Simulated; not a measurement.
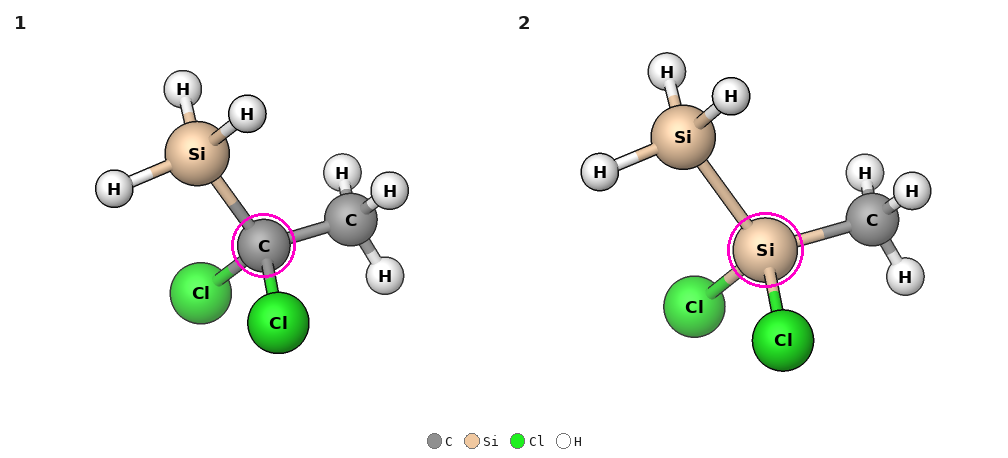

2 molecules with one skeleton, seen from the same side and at one scale; the atom that differs is circled. Each species is neutral and a spin singlet. Computed geometries: PBE0-D4/def2-TZVP optimisations, one conformation each. Properties computed with an electronic-structure code.

One atom differs, called X below: C in panel 1, Si in panel 2. Their formulas are C2H6Cl2Si (`CC([SiH3])(Cl)Cl`), CH6Cl2Si2 (`C[Si]([SiH3])(Cl)Cl`).

> In which is the length of X–C larger (PBE0-D4/def2-TZVP)?

In panel 2 (X = Si).

> In which is the length of X–Si larger (PBE0-D4/def2-TZVP)?

In panel 2 (X = Si).

Give the values. With PBE0-D4/def2-TZVP: length of X–C (Å), mean length of X–Cl (Å), length of X–Si (Å), angle Cl–X–Cl (°), harmonic zero-point energy (kJ/mol). With ωB97M-V/def2-TZVPP: dipole moment (D), HOMO energy (Kohn–Sham orbital) (eV), HOMO–LUMO gap (eV).

```csv
quantity,1 (C),2 (Si),2 − 1
length of X–C (Å),1.510,1.854,+0.344
mean length of X–Cl (Å),1.792,2.061,+0.269
length of X–Si (Å),1.903,2.337,+0.434
angle Cl–X–Cl (°),109.2,108.0,−1.2
dipole moment (D),1.81,1.95,+0.14
HOMO energy (Kohn–Sham orbital) (eV),−10.36,−10.10,+0.26
HOMO–LUMO gap (eV),11.96,11.68,−0.28
harmonic zero-point energy (kJ/mol),188.2,172.4,−15.8
```

Wall-clock times with 11 atoms in the input: wB97M-V/def2-TZVPP single point (2 runs), 16 s each; PBE0-D4/def2-TZVP relaxation (2 runs), 33 to 35 s each; PBE0-D4/def2-TZVP vibrational analysis (2 runs), 3.2 to 3.5 min each. They ran on 4 threads of Arm Neoverse V1 (where recorded). This isn't a like-for-like benchmark. Some hosts were shared, so the times are rough. The program was a development build.
